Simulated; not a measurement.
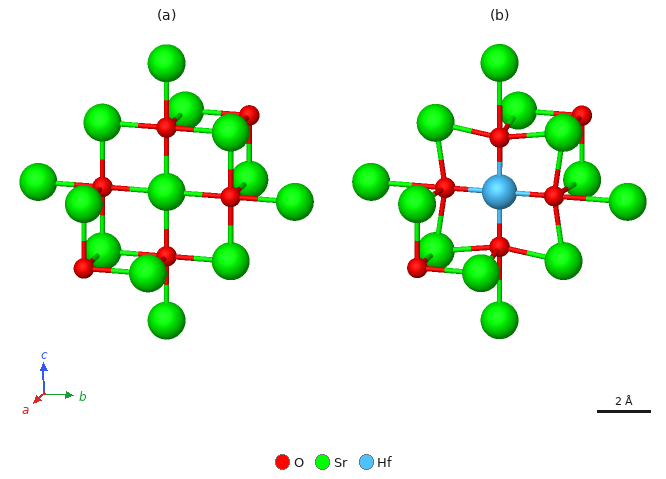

Left: perfect SrO. Right: the same region with one point defect, after relaxing the atoms in a supercell of 64 sites. The picture is a ball-and-stick view of the atoms within 5.4 Å of one point, in a slice 3.4 Å thick across the line of sight, seen slightly off an axis.

Computed with DFT, PBEsol, PAW, plane waves. Settings: plane-wave cutoff 420 eV; k-point mesh 1 × 1 × 1; mesh shifted by (0.25, 0.25, 0.25); no spin polarisation. Fermi-Dirac smearing of 0.01 eV. The axes drawn are those of the host's conventional cell.

Question: Which defect is it?

Answer: A strontium atom is replaced by hafnium.

The charge state of the cell is 0.

Question: How does the lattice respond?

Answer: In the host the Sr atom has 6 O at 2.56 Å; the Hf atom ends with 6 O at 2.17 to 2.19 Å. Of the host's atoms, an oxygen atom moves furthest from its site, by 0.40 Å.

Timing: the PBEsol relaxation behind this (64 atoms in its input) took 6.2 s of wall time on one NVIDIA GB200 GPU, with 8 threads of Arm Neoverse V2. The machine was shared, so the time is rough. The program was a development build.
